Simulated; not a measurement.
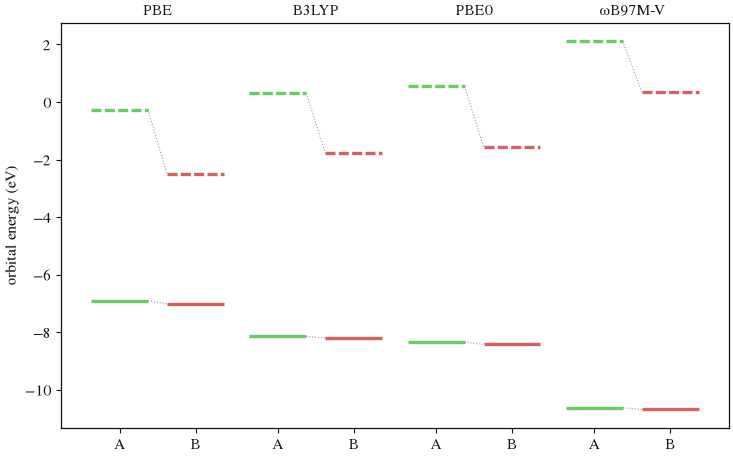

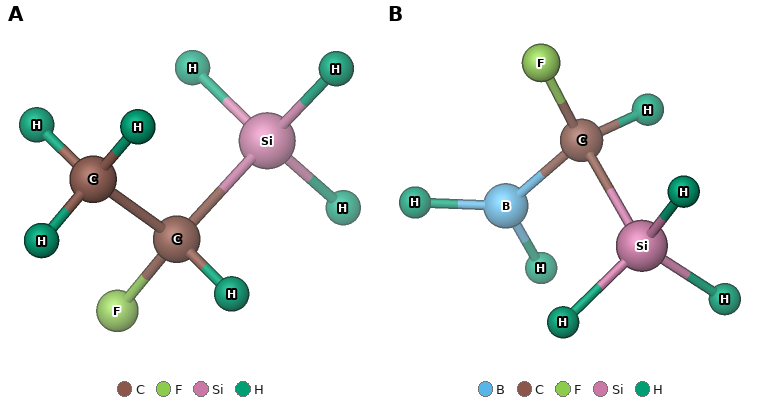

One change: A, C₂H₇FSi (SMILES C[C@@H](F)[SiH3]), becomes B, CH₆BFSi (SMILES B[C@@H](F)[SiH3]). CH₃ on C is replaced by BH₂. HOMO (solid) and LUMO (dashed) computed in def2-TZVPP at PBE0-D4/def2-TZVP geometries, both minima by their frequencies, gas phase. Empty levels above zero depend strongly on the basis.

What does the change do to HOMO and LUMO?

PBE: the HOMO falls by 0.11 eV, the LUMO falls by 2.24 eV, and the separation goes from 6.64 to 4.51 eV. B3LYP: the HOMO falls by 0.05 eV, the LUMO falls by 2.06 eV, and the separation goes from 8.45 to 6.44 eV. PBE0: the HOMO falls by 0.08 eV, the LUMO falls by 2.10 eV, and the separation goes from 8.89 to 6.87 eV. ωB97M-V: the HOMO falls by 0.06 eV, the LUMO falls by 1.74 eV, and the separation goes from 12.73 to 11.05 eV.

Do the functionals agree on the effect?

They agree on the direction for both levels; the HOMO shift lies between −0.11 and −0.05 eV and the LUMO shift between −2.24 and −1.74 eV, while the separations themselves differ by up to 6.5 eV between functionals.
